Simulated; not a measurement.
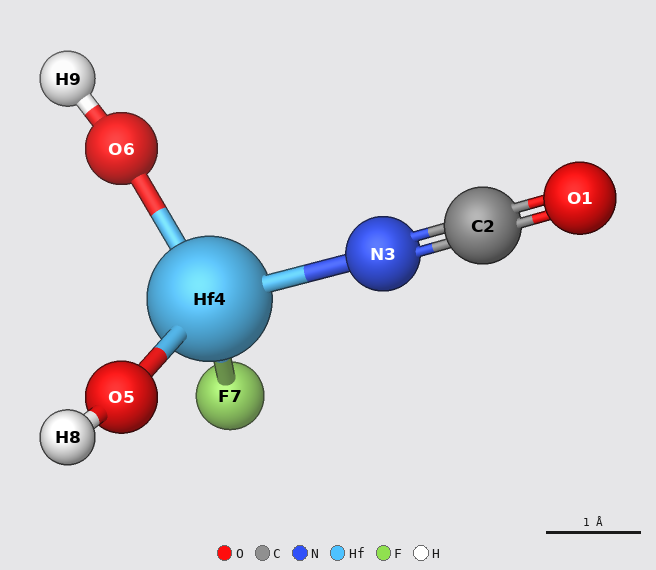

Orthographic view with a scale bar. Charge 0, singlet. The geometry was computed by an optimisation with PBE0-D4/def2-TZVP. No frequency run is at hand to confirm it as a minimum.

Reconstruct the coordinates (Å) as seen: x to the right, y up, z towards the viewer, origin at the mean of the atomic positions.

```xyz
9
CH2FHfNO3
O    3.50   0.77   1.19
C    2.47   0.48   0.74
N    1.40   0.18   0.27
Hf  -0.45  -0.30  -0.47
O   -1.39  -1.35   0.82
O   -1.39   1.30  -0.90
F   -0.23  -1.34  -2.06
H   -1.96  -1.78   1.44
H   -1.96   2.05  -1.04
```

The PBE0-D4/def2-TZVP relaxation behind this (9 atoms in its input) needed 48 s on one NVIDIA H100 GPU, with 2 threads of AMD EPYC 7R13. The host and GPU were shared, and the program was a development build.
